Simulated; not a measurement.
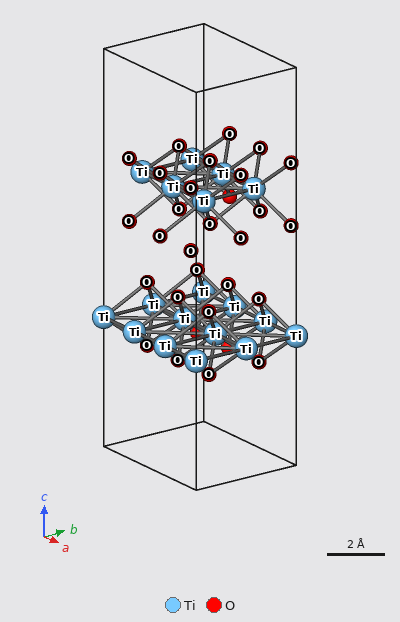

Fig. 1: The input geometry (ball-and-stick view of the 3 × 2 repeat of the cell, with the vacuum cut short, seen slightly off an axis).

# TiO2: geometry relaxation (part 1 of 2)

The run: geometry relaxation of TiO2 (slab, 6 atoms in the cell). Method and program: DFT PBE+D3(BJ), scalar-relativistic, plane waves, PAW, PAW set soft_1, no spin polarisation.

The input holds or restrains some coordinates.

## Input file
```yaml
crystal:
  lattice:
    - [2.8697746729, 0.0, 0.0]
    - [-1.4348873364, 2.4852977699, 0.0]
    - [0.0, 0.0, 22.0087359744]
  atoms:
    - { symbol: Ti, position: [0.0, 0.0, 0.2557385486] }
    - { symbol: O, position: [0.3333333333, 0.6666666667, 0.3068056381] }
    - { symbol: O, position: [0.3333333333, 0.6666666667, 0.2044642639] }
    - { symbol: Ti, position: [1.1666666667, 1.6666666667, 0.4825697904] }
    - { symbol: O, position: [0.8333333333, 1.0, 0.5338447935] }
    - { symbol: O, position: [0.8333333333, 1.0, 0.4315027992] }
basis:
  ecutwfc: 420
kpoints:
  mp_grid: { grid: [9, 9, 1] }
hamiltonian:
  xc: pbe
  pseudopotentials: { kind: paw, paw: { folder: soft_1 } }
  dispersion: d3bj
scf:
  occupations: { method: gaussian, width: 0.05 }
output:
  forces: true
  eigenvalues: true
relax:
  adjacent_minimum: "off"
  f_tol: 0.003
  max_steps: 20
  constraints: [{ site: 2 }, { sites: [0, 1, 3, 4, 5], fix: xy }]
efield:
  axis: 3
  dipole_correction: true
  ramp_width: 0.04
```

Run on 1 thread of Intel Xeon (Sapphire Rapids), 64 GiB of memory available, shared host.

Launch command:
```bash
dft run input.yaml --threads 1 --pin off --max-ram 3072MiB --backend cpu --events-out ev --progress --plain --runs-dir out
```

## The program's output
```
Engine: dft, x86_64-unknown-linux-gnu
Pseudopotentials: kind: paw
Pseudopotential: Ti, paw, valence charge 12, recommended cutoff 420 eV (normal), [file]
Pseudopotential: O, paw, valence charge 6, recommended cutoff 420 eV (normal), [file]
Functional definition: PBE
  parameter kappa = 0.804
  parameter beta = 0.06672455060314922
  exchange = pbe_x(kappa = kappa, mu = beta*pi^2/3)
  correlation = pbe_c(beta = beta)
Crystal: 6 atoms, lattice volume = 156.972 Å³
Basis set: ecut = 420 eV, 3085 PW (Γ), exchange–correlation on 40×40×300 points (8 copies of the dense FFT grid, shifted against one another)
Bands: 30, of which v1, the nominal top of the filled ones, is band 24 counted from 1 (23 counted from 0)
Symmetry: 1 space group operations
k-points: 41 of 81 (time reversal used)
Non-local potential: Ti, projectors of the file, l = 0: 3, l = 1: 2, l = 2: 3, l = 3: 1
Non-local potential: O, projectors of the file, l = 0: 2, l = 1: 2, l = 2: 1
PAW form: soft (Blöchl's): semilocal exchange-correlation on the pseudo side does not see the compensation charge
PAW one-centre angular grid: Ti, 590 points (default); XC on 64 Gauss nodes
PAW one-centre angular grid: O, 110 points (default); XC on 64 Gauss nodes
Initial density: superposition of atomic densities (neutral atoms: chi_scale 0, normalization atom)
Initial wavefunctions: pseudopotential atomic-orbital guess
Functional: x = pbe(κ = 0.804, μ = 0.2195149727645171), c = pbe(β = 0.06672455060314922)
SCF iter   1: F=—  HF=-7283.135451 eV  |F-HF|=—  |Δ(HF+E_count)|=         —  Δρ=1.48e-1  dr2=3.83e1  ethr=3.10e-3  p=0.000 e·Å  D=1.53e-7 V/Å  ΔV_dip=-0.00 eV  dr2_dipole=1.25e-8  V_vac-E_F(+/−)=9.82/9.82 eV  ⟨swp⟩=6.7  Hψ=6019  notcnv=0
efield: sawtooth ramp at fractional position 0.8492 (placed from the atoms, in the widest stretch of the axis that holds none; the zero of the levels goes with the place), width 0.0400; the density the first Hamiltonian is built on has a dipole p = 0.000 e·Å; the dipole correction subtracts the counter field D = 1.53e-7 V/Å, which shifts the + side's vacuum level by -0.00 eV against the − side's; the planar-averaged density in the ramp window peaks in size at 1.3e-6 e/Å³
preconditioner: auto → none  [insulator: Δε(μ)=4.463 eV  Ē_g=12.379 eV  σ=0.050 eV  W_gap=1.00  n_scr=14 (ndim 8)  ℏωp=16.8 eV  f_vac=0.541  D(μ)=0.00/eV (n_scr^D=0)  ε∞_Penn≈2.8]
SCF iter   2: F=—  HF=-7305.894951 eV  |F-HF|=—  |Δ(HF+E_count)|=    2.28e1  Δρ=4.50e-1  dr2=4.13e2  ethr=3.10e-3  p=-0.000 e·Å  D=-8.48e-5 V/Å  ΔV_dip=0.00 eV  dr2_dipole=1.70e-5  V_vac-E_F(+/−)=10.00/10.00 eV  ⟨swp⟩=6.0  Hψ=4452  notcnv=0  defer=75  recentre
preconditioner: auto → LDOS  [metal: Δε(μ)=0.009 eV  Ē_g=7.747 eV  σ=0.050 eV  W_gap=0.10  n_scr=14 (ndim 8)  ℏωp=16.8 eV  f_vac=0.552  D(μ)=4.00/eV (n_scr^D=14)  β→1.0]
SCF iter   3: F=—  HF=-7277.994927 eV  |F-HF|=—  |Δ(HF+E_count)|=    2.79e1  Δρ=9.14e-2  dr2=1.59e1  ethr=3.10e-3  p=0.000 e·Å  D=2.80e-4 V/Å  ΔV_dip=-0.01 eV  dr2_dipole=6.70e-7  V_vac-E_F(+/−)=8.63/8.64 eV  ⟨swp⟩=5.2  Hψ=4153  notcnv=0  defer=73
SCF iter   4: F=—  HF=-7275.182249 eV  |F-HF|=—  |Δ(HF+E_count)|=    2.81e0  Δρ=2.54e-2  dr2=1.34e0  ethr=3.10e-3  p=-0.000 e·Å  D=-3.34e-4 V/Å  ΔV_dip=0.01 eV  dr2_dipole=2.41e-5  V_vac-E_F(+/−)=7.61/7.60 eV  ⟨swp⟩=4.1  Hψ=3277  notcnv=0  defer=75
SCF iter   5: F=—  HF=-7274.989437 eV  |F-HF|=—  |Δ(HF+E_count)|=   1.93e-1  Δρ=9.18e-3  dr2=1.89e-1  ethr=2.80e-3  p=0.008 e·Å  D=8.72e-3 V/Å  ΔV_dip=-0.19 eV  dr2_dipole=3.88e-3  V_vac-E_F(+/−)=7.63/7.82 eV  ⟨swp⟩=2.2  Hψ=1826  notcnv=0  defer=82
SCF iter   6: F=—  HF=-7274.982370 eV  |F-HF|=—  |Δ(HF+E_count)|=   7.07e-3  Δρ=7.31e-3  dr2=1.58e-1  ethr=3.94e-4  p=-0.006 e·Å  D=-7.23e-3 V/Å  ΔV_dip=0.16 eV  dr2_dipole=5.74e-3  V_vac-E_F(+/−)=7.98/7.82 eV  ⟨swp⟩=4.0  Hψ=2108  notcnv=0  defer=81
SCF iter   7: F=—  HF=-7274.964538 eV  |F-HF|=—  |Δ(HF+E_count)|=   1.78e-2  Δρ=1.47e-3  dr2=3.71e-3  ethr=3.29e-4  p=0.002 e·Å  D=1.73e-3 V/Å  ΔV_dip=-0.04 eV  dr2_dipole=3.83e-5  V_vac-E_F(+/−)=7.80/7.84 eV  ⟨swp⟩=2.4  Hψ=1715  notcnv=0  defer=76
SCF iter   8: F=—  HF=-7274.964387 eV  |F-HF|=—  |Δ(HF+E_count)|=   1.51e-4  Δρ=5.85e-4  dr2=6.56e-4  ethr=7.72e-6  p=0.001 e·Å  D=1.39e-3 V/Å  ΔV_dip=-0.03 eV  dr2_dipole=2.99e-5  V_vac-E_F(+/−)=7.84/7.87 eV  ⟨swp⟩=3.3  Hψ=2463  notcnv=0  defer=76
SCF iter   9: F=—  HF=-7274.964361 eV  |F-HF|=—  |Δ(HF+E_count)|=   2.60e-5  Δρ=3.36e-4  dr2=2.57e-4  ethr=1.37e-6  p=0.000 e·Å  D=4.89e-4 V/Å  ΔV_dip=-0.01 eV  dr2_dipole=9.30e-7  V_vac-E_F(+/−)=7.85/7.86 eV  ⟨swp⟩=2.6  Hψ=1843  notcnv=0  defer=75
SCF iter  10: F=—  HF=-7274.964347 eV  |F-HF|=—  |Δ(HF+E_count)|=   1.40e-5  Δρ=1.40e-4  dr2=4.71e-5  ethr=5.35e-7  p=0.001 e·Å  D=7.13e-4 V/Å  ΔV_dip=-0.02 eV  dr2_dipole=2.16e-6  V_vac-E_F(+/−)=7.85/7.86 eV  ⟨swp⟩=2.1  Hψ=1512  notcnv=0  defer=75
SCF iter  11: F=—  HF=-7274.964306 eV  |F-HF|=—  |Δ(HF+E_count)|=   4.09e-5  Δρ=4.13e-5  dr2=8.88e-6  ethr=9.81e-8  p=0.001 e·Å  D=6.43e-4 V/Å  ΔV_dip=-0.01 eV  dr2_dipole=1.34e-6  V_vac-E_F(+/−)=7.85/7.86 eV  ⟨swp⟩=2.1  Hψ=1674  notcnv=0  defer=75
SCF iter  12: F=—  HF=-7274.964305 eV  |F-HF|=—  |Δ(HF+E_count)|=   6.15e-7  Δρ=2.83e-5  dr2=5.67e-6  ethr=1.85e-8  p=0.000 e·Å  D=4.80e-4 V/Å  ΔV_dip=-0.01 eV  dr2_dipole=2.16e-6  V_vac-E_F(+/−)=7.85/7.86 eV  ⟨swp⟩=2.0  Hψ=1672  notcnv=0  defer=75
SCF iter  13: F=—  HF=-7274.964304 eV  |F-HF|=—  |Δ(HF+E_count)|=   1.39e-6  Δρ=1.42e-5  dr2=7.41e-7  ethr=1.18e-8  p=0.000 e·Å  D=1.77e-4 V/Å  ΔV_dip=-0.00 eV  dr2_dipole=2.62e-7  V_vac-E_F(+/−)=7.85/7.85 eV  ⟨swp⟩=2.0  Hψ=1551  notcnv=0  defer=75
iter 14 did not close the SCF: its close was put off until two iterations running show no level that it waits for move by more than its bar (scf_convergence_deferred on its scf_iter line)
SCF iter  14: F=-7274.964304 eV  HF=-7274.964304 eV  |F-HF|=5.85e-8  |Δ(HF+E_count)|=   3.95e-8  Δρ=6.17e-6  dr2=5.96e-8  ethr=4.69e-10  p=0.000 e·Å  D=3.73e-5 V/Å  ΔV_dip=-0.00 eV  dr2_dipole=1.86e-8  V_vac-E_F(+/−)=7.85/7.85 eV  ⟨swp⟩=13.9  Hψ=6790  notcnv=0
iter 15 did not close the SCF: its close was put off until two iterations running show no level that it waits for move by more than its bar (scf_convergence_deferred on its scf_iter line)
SCF iter  15: F=-7274.964304 eV  HF=-7274.964304 eV  |F-HF|=1.40e-8  |Δ(HF+E_count)|=   1.09e-7  Δρ=3.00e-6  dr2=1.94e-8  ethr=1.24e-10  p=-0.000 e·Å  D=-6.13e-6 V/Å  ΔV_dip=0.00 eV  dr2_dipole=1.47e-10  V_vac-E_F(+/−)=7.85/7.85 eV  ⟨swp⟩=2.4  Hψ=4133  notcnv=0
SCF iter  16: F=-7274.964304 eV  HF=-7274.964304 eV  |F-HF|=7.93e-9  |Δ(HF+E_count)|=   1.89e-9  Δρ=1.75e-6  dr2=8.81e-9  ethr=4.03e-11  p=-0.000 e·Å  D=-1.54e-6 V/Å  ΔV_dip=0.00 eV  dr2_dipole=6.89e-10  V_vac-E_F(+/−)=7.85/7.85 eV  ⟨swp⟩=2.0  Hψ=3407  notcnv=0
SCF 1 converged in 16 iterations: F = -7274.964304 eV  dr2 = 8.81e-9
  greatest PAW one-centre occupation: 0.999 electrons in one spin orbital (limit 2), on the Ti atom at site 3 (counted from 0), in its partial waves of l = 0
relax step   1: F+E_penalty+E_count = -7274.96430415 eV  Δ(F+E_penalty+E_count) = +0.000e0 eV  max|allowed force component| = 2.342e-2 eV/Å  Δτ_max = 0.0000 Å  (16 SCF iters, dr2 threshold 2.25e-7 eV, accepted)
Initial density: handed on by an earlier stage of this run
Initial wavefunctions: those handed on with the density
iter 1 solved again at ethr=2.90e-4 eV; its pass at ethr=3.10e-3 eV (dr2=1.39e-1 eV) is discarded
SCF iter   1: F=—  HF=-7274.986588 eV  |F-HF|=—  |Δ(HF+E_count)|=         —  Δρ=1.19e-2  dr2=1.42e-1  ethr=2.90e-4  p=-0.000 e·Å  D=-1.67e-6 V/Å  ΔV_dip=0.00 eV  dr2_dipole=3.52e-3  V_vac-E_F(+/−)=7.84/7.84 eV  ⟨swp⟩=2.0  Hψ=5366  notcnv=0  defer=74
efield: sawtooth ramp at fractional position 0.8492 (handed on by an earlier solve), width 0.0400; the density the first Hamiltonian is built on has a dipole p = -0.000 e·Å; the dipole correction subtracts the counter field D = -1.67e-6 V/Å, which shifts the + side's vacuum level by +0.00 eV against the − side's; the planar-averaged density in the ramp window peaks in size at 1.9e-6 e/Å³
preconditioner: auto → none  [insulator: Δε(μ)=1.031 eV  Ē_g=9.410 eV  σ=0.050 eV  W_gap=1.00  n_scr=14 (ndim 8)  ℏωp=16.8 eV  f_vac=0.568  D(μ)=0.00/eV (n_scr^D=0)  ε∞_Penn≈4.2]
SCF iter   2: F=—  HF=-7275.039912 eV  |F-HF|=—  |Δ(HF+E_count)|=   5.33e-2  Δρ=1.54e-2  dr2=7.75e-1  ethr=2.90e-4  p=0.039 e·Å  D=4.50e-2 V/Å  ΔV_dip=-0.99 eV  dr2_dipole=9.09e-2  V_vac-E_F(+/−)=7.16/8.15 eV  ⟨swp⟩=3.7  Hψ=2794  notcnv=0  defer=77  recentre
SCF iter   3: F=—  HF=-7274.984266 eV  |F-HF|=—  |Δ(HF+E_count)|=   5.56e-2  Δρ=9.91e-3  dr2=1.84e-1  ethr=2.90e-4  p=-0.011 e·Å  D=-1.21e-2 V/Å  ΔV_dip=0.27 eV  dr2_dipole=1.66e-2  V_vac-E_F(+/−)=8.06/7.79 eV  ⟨swp⟩=3.7  Hψ=2907  notcnv=0  defer=66
SCF iter   4: F=—  HF=-7274.967536 eV  |F-HF|=—  |Δ(HF+E_count)|=   1.67e-2  Δρ=5.69e-3  dr2=2.14e-2  ethr=2.90e-4  p=0.005 e·Å  D=5.45e-3 V/Å  ΔV_dip=-0.12 eV  dr2_dipole=2.42e-5  V_vac-E_F(+/−)=7.74/7.86 eV  ⟨swp⟩=2.6  Hψ=2217  notcnv=0  defer=69
SCF iter   5: F=—  HF=-7274.967370 eV  |F-HF|=—  |Δ(HF+E_count)|=   1.66e-4  Δρ=2.09e-3  dr2=2.37e-3  ethr=4.46e-5  p=0.001 e·Å  D=1.35e-3 V/Å  ΔV_dip=-0.03 eV  dr2_dipole=5.48e-5  V_vac-E_F(+/−)=7.80/7.83 eV  ⟨swp⟩=2.5  Hψ=2207  notcnv=0  defer=71
SCF iter   6: F=—  HF=-7274.968208 eV  |F-HF|=—  |Δ(HF+E_count)|=   8.38e-4  Δρ=1.61e-3  dr2=7.91e-3  ethr=4.94e-6  p=0.005 e·Å  D=5.82e-3 V/Å  ΔV_dip=-0.13 eV  dr2_dipole=1.31e-3  V_vac-E_F(+/−)=7.81/7.93 eV  ⟨swp⟩=3.0  Hψ=2473  notcnv=0  defer=68  recentre
SCF iter   7: F=—  HF=-7274.967465 eV  |F-HF|=—  |Δ(HF+E_count)|=   7.43e-4  Δρ=6.34e-4  dr2=9.66e-4  ethr=4.94e-6  p=0.002 e·Å  D=1.76e-3 V/Å  ΔV_dip=-0.04 eV  dr2_dipole=4.12e-5  V_vac-E_F(+/−)=7.82/7.86 eV  ⟨swp⟩=2.6  Hψ=1786  notcnv=0  defer=67
SCF iter   8: F=—  HF=-7274.967351 eV  |F-HF|=—  |Δ(HF+E_count)|=   1.14e-4  Δρ=2.00e-4  dr2=6.61e-5  ethr=2.01e-6  p=0.001 e·Å  D=5.82e-4 V/Å  ΔV_dip=-0.01 eV  dr2_dipole=2.85e-6  V_vac-E_F(+/−)=7.83/7.84 eV  ⟨swp⟩=2.1  Hψ=1602  notcnv=0  defer=66
SCF iter   9: F=—  HF=-7274.967295 eV  |F-HF|=—  |Δ(HF+E_count)|=   5.64e-5  Δρ=7.27e-5  dr2=9.21e-6  ethr=1.38e-7  p=0.000 e·Å  D=1.16e-4 V/Å  ΔV_dip=-0.00 eV  dr2_dipole=4.66e-7  V_vac-E_F(+/−)=7.84/7.84 eV  ⟨swp⟩=2.8  Hψ=2388  notcnv=0  defer=66
SCF iter  10: F=—  HF=-7274.967299 eV  |F-HF|=—  |Δ(HF+E_count)|=   3.79e-6  Δρ=6.76e-5  dr2=8.62e-6  ethr=1.92e-8  p=0.000 e·Å  D=1.50e-4 V/Å  ΔV_dip=-0.00 eV  dr2_dipole=7.02e-8  V_vac-E_F(+/−)=7.84/7.84 eV  ⟨swp⟩=2.5  Hψ=1911  notcnv=0  defer=70
SCF iter  11: F=—  HF=-7274.967298 eV  |F-HF|=—  |Δ(HF+E_count)|=   1.07e-6  Δρ=1.13e-5  dr2=1.40e-7  ethr=1.80e-8  p=0.000 e·Å  D=2.06e-4 V/Å  ΔV_dip=-0.00 eV  dr2_dipole=1.78e-9  V_vac-E_F(+/−)=7.84/7.84 eV  ⟨swp⟩=2.0  Hψ=1612  notcnv=0  defer=70
SCF iter  12: F=—  HF=-7274.967298 eV  |F-HF|=—  |Δ(HF+E_count)|=   1.86e-8  Δρ=5.22e-6  dr2=5.14e-8  ethr=2.91e-10  p=0.000 e·Å  D=2.19e-4 V/Å  ΔV_dip=-0.00 eV  dr2_dipole=9.54e-9  V_vac-E_F(+/−)=7.84/7.84 eV  ⟨swp⟩=2.3  Hψ=2059  notcnv=0  defer=70
iter 13 did not close the SCF: its close was put off until two iterations running show no level that it waits for move by more than its bar (scf_convergence_deferred on its scf_iter line)
SCF iter  13: F=-7274.967298 eV  HF=-7274.967298 eV  |F-HF|=6.43e-10  |Δ(HF+E_count)|=   1.41e-9  Δρ=1.23e-6  dr2=1.68e-9  ethr=7.14e-11  p=0.000 e·Å  D=2.05e-4 V/Å  ΔV_dip=-0.00 eV  dr2_dipole=2.97e-11  V_vac-E_F(+/−)=7.84/7.84 eV  ⟨swp⟩=12.2  Hψ=5747  notcnv=0
iter 14 did not close the SCF: its close was put off until two iterations running show no level that it waits for move by more than its bar (scf_convergence_deferred on its scf_iter line)
SCF iter  14: F=-7274.967298 eV  HF=-7274.967298 eV  |F-HF|=1.01e-9  |Δ(HF+E_count)|=  4.30e-10  Δρ=6.57e-7  dr2=9.73e-10  ethr=3.49e-12  p=0.000 e·Å  D=2.08e-4 V/Å  ΔV_dip=-0.00 eV  dr2_dipole=2.07e-10  V_vac-E_F(+/−)=7.84/7.84 eV  ⟨swp⟩=2.0  Hψ=3332  notcnv=0
SCF iter  15: F=-7274.967298 eV  HF=-7274.967298 eV  |F-HF|=3.09e-11  |Δ(HF+E_count)|=  2.00e-11  Δρ=1.32e-7  dr2=2.23e-11  ethr=2.03e-12  p=0.000 e·Å  D=2.06e-4 V/Å  ΔV_dip=-0.00 eV  dr2_dipole=3.90e-12  V_vac-E_F(+/−)=7.84/7.84 eV  ⟨swp⟩=1.7  Hψ=3045  notcnv=0
SCF 2 converged in 15 iterations: F = -7274.967298 eV  dr2 = 2.23e-11
  greatest PAW one-centre occupation: 0.999 electrons in one spin orbital (limit 2), on the Ti atom at site 0 (counted from 0), in its partial waves of l = 0
relax step   2: F+E_penalty+E_count = -7274.96729772 eV  Δ(F+E_penalty+E_count) = -2.994e-3 eV  max|allowed force component| = 3.945e-2 eV/Å  Δτ_max = 0.1279 Å  (15 SCF iters, dr2 threshold 3.43e-8 eV, accepted)
```

Cost: the PBE+D3(BJ) relaxation behind this (6 atoms in its input) took 79 s of wall time on one thread of Intel Xeon Platinum 8488C (Sapphire Rapids). The machine was shared, and the program was a development build.
